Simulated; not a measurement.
**Li on Cu(110): change of the work function**

How does Li on the hollow site change the work function of Cu(110) as the layer fills?

Program: an electronic-structure code. Level of theory: plane-wave DFT, PBE, built-in PAW. Results are calculated unless marked as measured.

## (1) Set-up

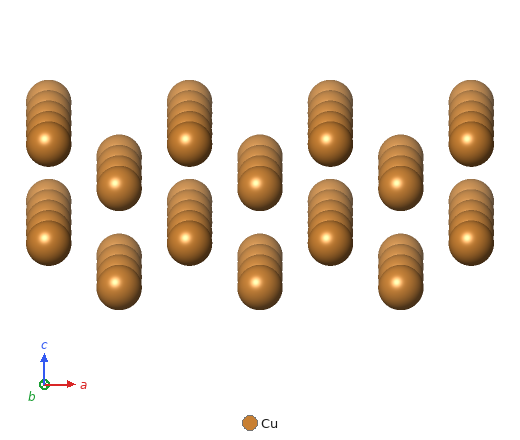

The cell as given, nearly edge on (copper orange). 3×4×1 cells are drawn. Some periodic images of atoms are drawn too.

The cell holds 4 atoms: 4 Cu. Cell: a = 3.610 Å, b = 2.553 Å, c = 21.829 Å, α = 90.0°, β = 90.0°, γ = 90.0°. Vacuum lies along c.

As a file:

```cif
data_structure
_symmetry_space_group_name_H-M 'P 1'
_symmetry_Int_Tables_number 1
_cell_length_a 3.6100
_cell_length_b 2.5527
_cell_length_c 21.8290
_cell_angle_alpha 90.000
_cell_angle_beta 90.000
_cell_angle_gamma 90.000
_cell_volume 201.16
loop_
_atom_site_label
_atom_site_type_symbol
_atom_site_fract_x
_atom_site_fract_y
_atom_site_fract_z
_atom_site_occupancy
Cu1 Cu 0.50000 0.50000 0.41230 1
Cu2 Cu 0.00000 0.00000 0.47077 1
Cu3 Cu 0.50000 0.50000 0.52923 1
Cu4 Cu 0.00000 0.00000 0.58770 1
```

## (2) The clean slab

The bare slab comes first, as the zero from which every change is counted. The two lowest layers are held at bulk places and the upper ones relax. The dipole correction removes the false field that a one-sided slab makes across the periodic vacuum, so each face gets a flat vacuum level of its own.

File input.yaml:

```yaml
crystal:
  lattice:
    - [3.61, 0.0, 0.0]
    - [0.0, 2.5526554801, 0.0]
    - [0.0, 0.0, 21.8289832201]
  atoms:
    - { symbol: Cu, position: [0.5, 0.5, 0.412295887] }
    - { symbol: Cu, position: [0.0, 0.0, 0.4707652957] }
    - { symbol: Cu, position: [0.5, 0.5, 0.5292347043] }
    - { symbol: Cu, position: [0.0, 0.0, 0.587704113] }
kpoints:
  mp_grid: { grid: [12, 12, 1] }
hamiltonian:
  xc: pbe
scf:
  occupations: { method: fermi_dirac, width: 0.1 }
  convergence: { dr2_threshold: 1.0e-08 }
efield:
  axis: 3
  dipole_correction: true
  ramp_position: 0.97
  ramp_width: 0.06
relax:
  f_tol: 0.02
  max_steps: 60
  constraints: [{ sites: [0, 1] }]
output:
  write_potential: true
  write_density: true
  volumetric_format: npy
```

Command:

```bash
dft run input.yaml --threads 4 --pin off --max-ram 16384MiB --backend cpu --events-out ev --progress --plain --runs-dir out
```

Numbers of over 12 decimals in the logs are rounded to 6 here.

Output:

```text
Engine: dft, aarch64-unknown-linux-gnu
Pseudopotentials: kind: paw
Pseudopotential: Cu, paw, valence charge 19, recommended cutoff 420 eV (normal), Cu.paw
Functional definition: PBE
  parameter kappa = 0.804
  parameter beta = 0.066725
  exchange = pbe_x(kappa = kappa, mu = beta*pi^2/3)
  correlation = pbe_c(beta = beta)
Crystal: 4 atoms, lattice volume = 201.156 Å³
Basis set: ecut = 420 eV, 3941 PW (Γ), exchange–correlation on 50×36×300 points (8 copies of the dense FFT grid, shifted against one another)
Bands: 46, of which v1, the nominal top of the filled ones, is band 38 counted from 1 (37 counted from 0)
Symmetry: 4 space group operations
k-points: 49 of 144
Non-local potential: Cu, projectors of the file, l = 0: 3, l = 1: 2, l = 2: 3, l = 3: 1
PAW form: soft (Blöchl's): semilocal exchange-correlation on the pseudo side does not see the compensation charge
PAW one-centre angular grid: Cu, 590 points (default); XC on 64 Gauss nodes
Initial density: superposition of atomic densities (neutral atoms: chi_scale 0, normalization atom), corrected by the library's trained network
Initial wavefunctions: pseudopotential atomic-orbital guess
Functional: x = pbe(κ = 0.804, μ = 0.219515), c = pbe(β = 0.066725)
SCF iter   1: F=—  HF=-26498.839620 eV  |F-HF|=—  |Δ(HF+E_count)|=         —  Δρ=1.83e-3  dr2=3.89e-2  ethr=1.77e-3  p=0.000 e·Å  D=1.06e-13 V/Å  ΔV_dip=-0.00 eV  dr2_dipole=1.81e-9  V_vac-E_F(+/−)=4.30/4.30 eV  ⟨swp⟩=8.6  Hψ=10023  notcnv=0  defer=21
efield: sawtooth ramp at fractional position 0.9700 (set: `efield.ramp_position`, or a place that a band, a saddle search or an elastic batch's reference lends), width 0.0600; the density the first Hamiltonian is built on has a dipole p = 0.000 e·Å; the dipole correction subtracts the counter field D = 1.06e-13 V/Å, which shifts the + side's vacuum level by -0.00 eV against the − side's; the planar-averaged density in the ramp window peaks in size at 2.8e-6 e/Å³
preconditioner: auto → LDOS  [metal: Δε(μ)=0.026 eV  Ē_g=7.341 eV  σ=0.100 eV  W_gap=0.07  n_scr=38 (ndim 8)  ℏωp=17.4 eV  f_vac=0.693  D(μ)=1.55/eV (n_scr^D=8)  β→1.0]
SCF iter   2: F=—  HF=-26498.849870 eV  |F-HF|=—  |Δ(HF+E_count)|=   1.03e-2  Δρ=4.30e-3  dr2=2.76e-2  ethr=5.11e-5  p=0.000 e·Å  D=3.40e-5 V/Å  ΔV_dip=-0.00 eV  dr2_dipole=5.64e-8  V_vac-E_F(+/−)=4.39/4.39 eV  ⟨swp⟩=2.1  Hψ=4075  notcnv=0  defer=70
SCF iter   3: F=—  HF=-26498.844260 eV  |F-HF|=—  |Δ(HF+E_count)|=   5.61e-3  Δρ=8.28e-4  dr2=2.23e-3  ethr=3.63e-5  p=0.000 e·Å  D=1.32e-5 V/Å  ΔV_dip=-0.00 eV  dr2_dipole=4.16e-9  V_vac-E_F(+/−)=4.39/4.39 eV  ⟨swp⟩=2.1  Hψ=2910  notcnv=0  defer=70
SCF iter   4: F=—  HF=-26498.844465 eV  |F-HF|=—  |Δ(HF+E_count)|=   2.05e-4  Δρ=7.03e-4  dr2=8.80e-4  ethr=2.94e-6  p=0.000 e·Å  D=1.59e-5 V/Å  ΔV_dip=-0.00 eV  dr2_dipole=8.09e-10  V_vac-E_F(+/−)=4.38/4.38 eV  ⟨swp⟩=2.0  Hψ=3327  notcnv=0  defer=70
SCF iter   5: F=—  HF=-26498.844446 eV  |F-HF|=—  |Δ(HF+E_count)|=   1.91e-5  Δρ=3.29e-4  dr2=1.36e-4  ethr=1.16e-6  p=0.000 e·Å  D=8.78e-6 V/Å  ΔV_dip=-0.00 eV  dr2_dipole=4.02e-9  V_vac-E_F(+/−)=4.40/4.40 eV  ⟨swp⟩=2.0  Hψ=3374  notcnv=0  defer=70
SCF iter   6: F=—  HF=-26498.844437 eV  |F-HF|=—  |Δ(HF+E_count)|=   9.29e-6  Δρ=1.60e-4  dr2=3.83e-5  ethr=1.79e-7  p=0.000 e·Å  D=8.06e-6 V/Å  ΔV_dip=-0.00 eV  dr2_dipole=3.90e-10  V_vac-E_F(+/−)=4.40/4.40 eV  ⟨swp⟩=2.0  Hψ=3190  notcnv=0  defer=70
SCF iter   7: F=—  HF=-26498.844451 eV  |F-HF|=—  |Δ(HF+E_count)|=   1.37e-5  Δρ=3.90e-5  dr2=3.52e-6  ethr=5.04e-8  p=0.000 e·Å  D=5.05e-6 V/Å  ΔV_dip=-0.00 eV  dr2_dipole=8.10e-10  V_vac-E_F(+/−)=4.40/4.40 eV  ⟨swp⟩=2.0  Hψ=3148  notcnv=0  defer=70
SCF iter   8: F=—  HF=-26498.844410 eV  |F-HF|=—  |Δ(HF+E_count)|=   4.11e-5  Δρ=2.98e-5  dr2=1.11e-6  ethr=4.63e-9  p=0.000 e·Å  D=4.46e-6 V/Å  ΔV_dip=-0.00 eV  dr2_dipole=1.52e-9  V_vac-E_F(+/−)=4.41/4.41 eV  ⟨swp⟩=2.1  Hψ=3322  notcnv=0  defer=70
SCF iter   9: F=—  HF=-26498.844409 eV  |F-HF|=—  |Δ(HF+E_count)|=   5.06e-7  Δρ=6.35e-6  dr2=4.66e-8  ethr=1.46e-9  p=0.000 e·Å  D=3.61e-8 V/Å  ΔV_dip=-0.00 eV  dr2_dipole=3.83e-10  V_vac-E_F(+/−)=4.41/4.41 eV  ⟨swp⟩=2.0  Hψ=3183  notcnv=0  defer=70
SCF iter  10: F=—  HF=-26498.844410 eV  |F-HF|=—  |Δ(HF+E_count)|=   6.09e-7  Δρ=7.32e-6  dr2=7.28e-8  ethr=1.32e-11  p=0.000 e·Å  D=1.52e-6 V/Å  ΔV_dip=-0.00 eV  dr2_dipole=1.45e-10  V_vac-E_F(+/−)=4.41/4.41 eV  ⟨swp⟩=9.8  Hψ=15612  notcnv=0
SCF iter  11: F=—  HF=-26498.844410 eV  |F-HF|=—  |Δ(HF+E_count)|=   3.21e-8  Δρ=4.38e-6  dr2=2.56e-8  ethr=6.13e-11  p=-0.000 e·Å  D=-3.92e-7 V/Å  ΔV_dip=0.00 eV  dr2_dipole=9.38e-11  V_vac-E_F(+/−)=4.41/4.41 eV  ⟨swp⟩=2.0  Hψ=3419  notcnv=0  defer=61
SCF iter  12: F=-26498.844410 eV  HF=-26498.844410 eV  |F-HF|=4.57e-9  |Δ(HF+E_count)|=   3.61e-8  Δρ=7.69e-7  dr2=8.91e-10  ethr=1.32e-11  p=0.000 e·Å  D=9.59e-8 V/Å  ΔV_dip=-0.00 eV  dr2_dipole=1.50e-12  V_vac-E_F(+/−)=4.41/4.41 eV  ⟨swp⟩=8.8  Hψ=13776  notcnv=0
SCF 1 converged in 12 iterations: F = -26498.844410 eV  dr2 = 8.91e-10
  greatest PAW one-centre occupation: 1.000 electrons in one spin orbital (limit 2), on the Cu atom at site 0 (counted from 0), in its partial waves of l = 0
relax step   1: F+E_penalty+E_count = -26498.84440968 eV  Δ(F+E_penalty+E_count) = +0.000e0 eV  max|allowed force component| = 4.337e-1 eV/Å  Δτ_max = 0.0000 Å  (12 SCF iters, accepted)
Initial density: handed on by an earlier stage of this run
Initial wavefunctions: those handed on with the density
iter 1 solved again at ethr=2.74e-6 eV; its pass at ethr=3.10e-3 eV (dr2=2.08e-3 eV) is discarded
SCF iter   1: F=—  HF=-26498.856507 eV  |F-HF|=—  |Δ(HF+E_count)|=         —  Δρ=1.47e-3  dr2=2.03e-3  ethr=2.74e-6  p=0.000 e·Å  D=2.87e-7 V/Å  ΔV_dip=-0.00 eV  dr2_dipole=7.89e-6  V_vac-E_F(+/−)=4.41/4.41 eV  ⟨swp⟩=2.4  Hψ=7328  notcnv=0  defer=69
efield: sawtooth ramp at fractional position 0.9700 (set: `efield.ramp_position`, or a place that a band, a saddle search or an elastic batch's reference lends), width 0.0600; the density the first Hamiltonian is built on has a dipole p = 0.000 e·Å; the dipole correction subtracts the counter field D = 2.87e-7 V/Å, which shifts the + side's vacuum level by -0.00 eV against the − side's; the planar-averaged density in the ramp window peaks in size at 3.4e-6 e/Å³
preconditioner: auto → LDOS  [metal: Δε(μ)=0.060 eV  Ē_g=7.457 eV  σ=0.100 eV  W_gap=0.15  n_scr=38 (ndim 8)  ℏωp=17.4 eV  f_vac=0.692  D(μ)=1.63/eV (n_scr^D=8)  β→1.0]
[...]
SCF iter   6: F=—  HF=-26498.855709 eV  |F-HF|=—  |Δ(HF+E_count)|=   6.74e-7  Δρ=1.18e-5  dr2=4.45e-7  ethr=1.14e-8  p=-0.000 e·Å  D=-4.32e-5 V/Å  ΔV_dip=0.00 eV  dr2_dipole=9.52e-8  V_vac-E_F(+/−)=4.42/4.41 eV  ⟨swp⟩=2.0  Hψ=3175  notcnv=0  defer=69
SCF iter   7: F=—  HF=-26498.855710 eV  |F-HF|=—  |Δ(HF+E_count)|=   8.10e-7  Δρ=1.42e-5  dr2=2.37e-7  ethr=5.86e-10  p=-0.000 e·Å  D=-2.57e-5 V/Å  ΔV_dip=0.00 eV  dr2_dipole=4.48e-10  V_vac-E_F(+/−)=4.41/4.41 eV  ⟨swp⟩=3.6  Hψ=4531  notcnv=0  defer=69
SCF iter   8: F=—  HF=-26498.855710 eV  |F-HF|=—  |Δ(HF+E_count)|=   6.54e-8  Δρ=3.90e-6  dr2=2.56e-8  ethr=3.11e-10  p=-0.000 e·Å  D=-1.95e-5 V/Å  ΔV_dip=0.00 eV  dr2_dipole=2.48e-11  V_vac-E_F(+/−)=4.41/4.41 eV  ⟨swp⟩=2.0  Hψ=3159  notcnv=0  defer=69
SCF iter   9: F=-26498.855710 eV  HF=-26498.855710 eV  |F-HF|=7.00e-9  |Δ(HF+E_count)|=   5.23e-8  Δρ=1.91e-6  dr2=7.75e-9  ethr=1.32e-11  p=-0.000 e·Å  D=-1.52e-5 V/Å  ΔV_dip=0.00 eV  dr2_dipole=1.50e-10  V_vac-E_F(+/−)=4.41/4.41 eV  ⟨swp⟩=9.0  Hψ=14755  notcnv=0
SCF 2 converged in 9 iterations: F = -26498.855710 eV  dr2 = 7.75e-9
relax step   2: F+E_penalty+E_count = -26498.85571010 eV  Δ(F+E_penalty+E_count) = -1.130e-2 eV  max|allowed force component| = 3.031e-1 eV/Å  Δτ_max = 0.0205 Å  (9 SCF iters, accepted)
SCF iter   1: F=—  HF=-26498.870325 eV  |F-HF|=—  |Δ(HF+E_count)|=         —  Δρ=3.28e-3  dr2=1.04e-2  ethr=1.38e-4  p=-0.000 e·Å  D=-1.53e-5 V/Å  ΔV_dip=0.00 eV  dr2_dipole=6.45e-5  V_vac-E_F(+/−)=4.42/4.42 eV  ⟨swp⟩=4.6  Hψ=5913  notcnv=0  defer=69
efield: sawtooth ramp at fractional position 0.9700 (set: `efield.ramp_position`, or a place that a band, a saddle search or an elastic batch's reference lends), width 0.0600; the density the first Hamiltonian is built on has a dipole p = -0.000 e·Å; the dipole correction subtracts the counter field D = -1.53e-5 V/Å, which shifts the + side's vacuum level by +0.00 eV against the − side's; the planar-averaged density in the ramp window peaks in size at 5.0e-6 e/Å³
preconditioner: auto → LDOS  [metal: Δε(μ)=0.062 eV  Ē_g=7.466 eV  σ=0.100 eV  W_gap=0.15  n_scr=38 (ndim 8)  ℏωp=17.4 eV  f_vac=0.693  D(μ)=1.60/eV (n_scr^D=8)  β→1.0]
SCF iter   2: F=—  HF=-26498.867857 eV  |F-HF|=—  |Δ(HF+E_count)|=   2.47e-3  Δρ=2.53e-3  dr2=9.92e-3  ethr=1.36e-5  p=-0.001 e·Å  D=-6.25e-4 V/Å  ΔV_dip=0.01 eV  dr2_dipole=2.97e-4  V_vac-E_F(+/−)=4.46/4.44 eV  ⟨swp⟩=2.0  Hψ=4766  notcnv=0  defer=67
SCF iter   3: F=—  HF=-26498.868105 eV  |F-HF|=—  |Δ(HF+E_count)|=   2.49e-4  Δρ=2.95e-3  dr2=1.06e-2  ethr=1.31e-5  p=0.001 e·Å  D=4.83e-4 V/Å  ΔV_dip=-0.01 eV  dr2_dipole=3.94e-5  V_vac-E_F(+/−)=4.42/4.43 eV  ⟨swp⟩=2.0  Hψ=4201  notcnv=0  defer=67
SCF iter   4: F=—  HF=-26498.866901 eV  |F-HF|=—  |Δ(HF+E_count)|=   1.20e-3  Δρ=1.88e-3  dr2=4.37e-3  ethr=1.31e-5  p=0.000 e·Å  D=2.41e-4 V/Å  ΔV_dip=-0.01 eV  dr2_dipole=1.68e-5  V_vac-E_F(+/−)=4.42/4.43 eV  ⟨swp⟩=1.0  Hψ=2189  notcnv=0  defer=67
SCF iter   5: F=—  HF=-26498.866139 eV  |F-HF|=—  |Δ(HF+E_count)|=   7.61e-4  Δρ=4.79e-4  dr2=2.67e-4  ethr=5.75e-6  p=-0.000 e·Å  D=-1.94e-4 V/Å  ΔV_dip=0.00 eV  dr2_dipole=4.24e-7  V_vac-E_F(+/−)=4.43/4.43 eV  ⟨swp⟩=2.0  Hψ=3232  notcnv=0  defer=67
SCF iter   6: F=—  HF=-26498.866075 eV  |F-HF|=—  |Δ(HF+E_count)|=   6.42e-5  Δρ=6.53e-5  dr2=7.23e-6  ethr=3.51e-7  p=-0.000 e·Å  D=-2.68e-4 V/Å  ΔV_dip=0.01 eV  dr2_dipole=2.93e-7  V_vac-E_F(+/−)=4.43/4.43 eV  ⟨swp⟩=2.0  Hψ=3246  notcnv=0  defer=67
SCF iter   7: F=—  HF=-26498.866019 eV  |F-HF|=—  |Δ(HF+E_count)|=   5.56e-5  Δρ=3.49e-5  dr2=2.80e-6  ethr=9.52e-9  p=-0.000 e·Å  D=-3.00e-4 V/Å  ΔV_dip=0.01 eV  dr2_dipole=3.05e-7  V_vac-E_F(+/−)=4.43/4.43 eV  ⟨swp⟩=2.0  Hψ=3994  notcnv=0  defer=67
SCF iter   8: F=—  HF=-26498.866020 eV  |F-HF|=—  |Δ(HF+E_count)|=   3.36e-7  Δρ=3.28e-5  dr2=1.56e-6  ethr=3.69e-9  p=-0.000 e·Å  D=-3.00e-4 V/Å  ΔV_dip=0.01 eV  dr2_dipole=7.27e-8  V_vac-E_F(+/−)=4.43/4.43 eV  ⟨swp⟩=2.0  Hψ=3106  notcnv=0  defer=67
SCF iter   9: F=—  HF=-26498.866020 eV  |F-HF|=—  |Δ(HF+E_count)|=   3.69e-8  Δρ=5.54e-6  dr2=1.37e-7  ethr=2.06e-9  p=-0.000 e·Å  D=-3.03e-4 V/Å  ΔV_dip=0.01 eV  dr2_dipole=2.28e-8  V_vac-E_F(+/−)=4.43/4.43 eV  ⟨swp⟩=2.0  Hψ=3035  notcnv=0  defer=67
SCF iter  10: F=-26498.866020 eV  HF=-26498.866020 eV  |F-HF|=6.27e-8  |Δ(HF+E_count)|=   1.36e-7  Δρ=1.68e-6  dr2=5.92e-9  ethr=1.32e-11  p=-0.000 e·Å  D=-3.04e-4 V/Å  ΔV_dip=0.01 eV  dr2_dipole=2.60e-10  V_vac-E_F(+/−)=4.43/4.43 eV  ⟨swp⟩=7.9  Hψ=15803  notcnv=0
SCF 3 converged in 10 iterations: F = -26498.866020 eV  dr2 = 5.92e-9
relax step   3: F+E_penalty+E_count = -26498.86601991 eV  Δ(F+E_penalty+E_count) = -1.031e-2 eV  max|allowed force component| = 6.178e-3 eV/Å  Δτ_max = 0.0556 Å  (10 SCF iters, accepted)
NSCF: frozen V_eff on 49 k-points
the search or the solves at the SCF's close seem to have found levels that the self-consistency loop had missed (the run counts 1). By its estimate they hold under 1e-12 electrons; where the run keeps them, the occupations were computed again with them
WARN: The input density's exchange-correlation potential varies sharply where the density is thin. Do not read a vacuum level from v_tot or v_xc, or from such a field of the output density. On a cell that repeats whose density bears no net charge and no dipole along the vacuum's axis use v_es (v_loc + v_h of the components); under efield.dipole_correction with no amplitude use v_es + v_field, which holds any external [...]
SCF converged after 10 iterations
Free energy (F): -26498.866020 eV
Harris-Foulkes:  -26498.866020 eV  (|F-HF|=6.27e-8)
Internal energy: -26498.813342 eV  (E = F + TS)
E sigma→0 (E₀):  -26498.839681 eV
Entropy (-TS):   -0.052678 eV (-13.170 meV/atom)
Fermi energy:    0.599702 eV
Dipole field:    D = -0.000325 V/Å  (p = -0.000362 e·Å, saw-weighted, corrected)
Work function:   Φ+ = 4.4340 eV   Φ− = 4.4269 eV
Levels:          The Fermi level and band energies are counted from a zero that moves with the ramp; work functions are not
--- Per-component energies (eV) ---
  E_band       = -2645.086871
  E_kinetic    = 1197.356169
  E_local      = -139158.538289  (includes V_loc(G=0)·N_el)
  E_nonlocal   = 1570.109886
  E_hartree    = 68014.072616
  E_xc         = -353.452587
  E_vxc        = -455.672866  (∫ρ·V_xc dr)
  E_paw        = -6661.783575  (= ΣΔE_a)
  E_vpaw       = -1826.478682  (= ΣTr[D̂ρ^β])
  E_aug_tail   = 0.001113  (compensation charges beyond the density's cutoff)
  E_efield     = 0.000000  (sawtooth field / dipole correction)
  E_vefield    = 0.000260  (∫n·V_field dr)
  E_ewald      = 48893.421326
  E_smearing   = -0.052678  (= −TS)
  E_closure    = 0.000000  (closes the sum)
  Σ components = -26498.866020   (vs F -26498.866020, Δ=0.00e0)
--- Forces (eV/Å), atoms counted from 1 ---
  atom   1  Cu     0.00000000     0.00000000     0.39489467
  atom   2  Cu     0.00000000     0.00000000    -0.39547061
  atom   3  Cu     0.00000000     0.00000000     0.00617840
  atom   4  Cu     0.00000000     0.00000000    -0.00556464
  max |Σ_I F_I| component: 3.78e-5 eV/Å
--- Band table (eV; the first three rows and the last of 49) ---
  k-point 0: bands = [... 34 lower, -1.1118, -0.9747, -0.9585, -0.7847, -0.0266, 2.7061, 3.7012, 4.5938, ... 4 higher]
  k-point 1: bands = [... 34 lower, -1.0342, -1.0075, -0.8924, -0.8681, 0.1231, 2.8767, 4.0118, 4.7516, ... 4 higher]
  k-point 2: bands = [... 34 lower, -1.0976, -1.0026, -0.9500, -0.8175, 0.5503, 3.3665, 4.8493, 5.2218, ... 4 higher]
  k-point 48: bands = [... 34 lower, -0.8274, -0.7855, 1.2466, 1.2826, 4.3491, 4.4451, 4.8089, 4.8495, ... 4 higher]
--- Relaxed structure (3 steps of the walk, 3 accepted, 0 SCFs on fresh bases) ---
  F+E_penalty+E_count = -26498.86601991 eV   max|allowed force component| = 6.178e-3 eV/Å
  atoms:
    - { symbol: Cu, position: [0.5, 0.5, 0.412296] }
    - { symbol: Cu, position: [0.0, 0.0, 0.4707652957] }
    - { symbol: Cu, position: [0.5, 0.5, 0.532718] }
    - { symbol: Cu, position: [0.0, 0.0, 0.586149] }
```

The job ended after 36 s (4 threads of Arm Neoverse V1, shared host; peak memory 0.68 GiB; 2.4 min of CPU time).

Step by step:

```csv
step,energy less that of the first step (eV),largest force component (eV/Å)
1,0.0000,0.4337
2,-0.0113,0.3031
3,-0.0216,0.0062
```

The run keeps the 4 symmetry operations that it works with, so distortions that break them were not tested.

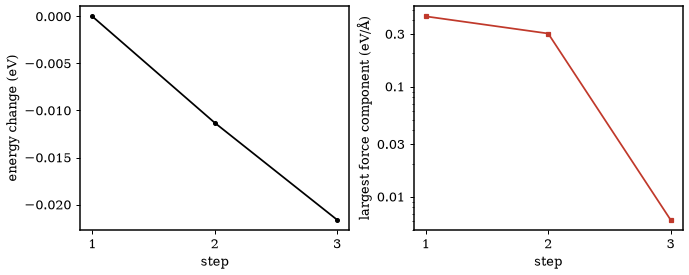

Energy and largest force along the relaxation.

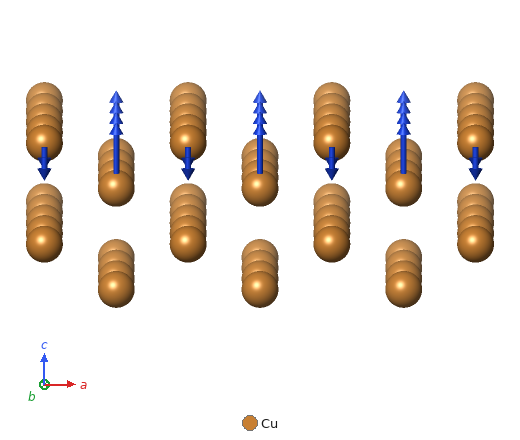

Displacements in the relaxation, exaggerated; the longest in the cell stands for 0.08 Å. 3×4×1 cells are drawn. Some periodic images of atoms are drawn too.

The atoms that moved most (Å):

```csv
atom,dx,dy,dz,length
Cu3,0.000,0.000,0.076,0.076
Cu4,0.000,0.000,-0.034,0.034
```

Final coordinates:

```xyz
4
Lattice="3.6100 0.0000 0.0000 0.0000 2.5527 0.0000 0.0000 0.0000 21.8290" Properties=species:S:1:pos:R:3
Cu    1.8050    1.2763    9.0000
Cu    0.0000    0.0000   10.2763
Cu    1.8050    1.2763   11.6287
Cu    0.0000    0.0000   12.7950
```

This step gave:

```yaml
energy_at_zero_smearing: -26498.8397 eV
work_function_upper_face: 4.434 eV
dipole_along_the_normal: -3.62e-4 e·Å
```

Running mean over 1.276 Å of the planar mean; the ramp of the sawtooth is left out. Table of electron's electrostatic potential energy less the Fermi level by z:

```csv
z (Å),electron's electrostatic potential energy less the Fermi level (eV)
3,4.43
4,4.43
5,4.43
6,4.40
7,4.17
8,0.975
9,-7.52
10,-8.65
11,-8.19
12,-9.65
13,-6.67
14,2.39
15,4.28
16,4.42
17,4.43
18,4.43
```

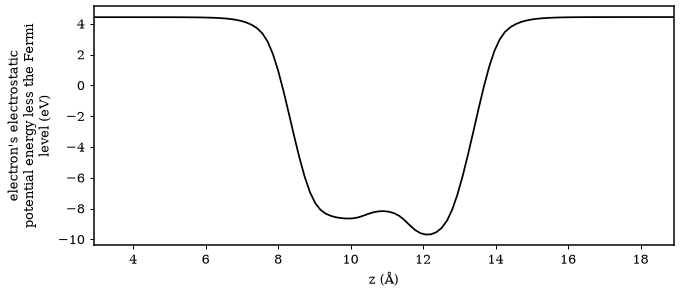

Electron's electrostatic potential energy less the Fermi level, plotted against z.

The relaxation took 3 steps and lowered the energy by 0.022 eV; the largest force on the free atoms ends at 0.0062 eV/Å.

The work function of the upper face is 4.43 eV.

[end of part 1 of 4]

[Logs are printed without paths, hosts, clocks, repeated set-up lines and the standing remarks that a program may print on its own settings, such as how far it seeks lower states.]

[Hosts, paths, dates, database ids (printed as entryN), source tags and the programs' standing remarks are cut or masked in the printed files.]

[Maps of the electrostatic potential energy from the program leave out the sawtooth potential of an applied field or a dipole correction, so their vacuum need not be flat; planar profiles and work functions include it.]
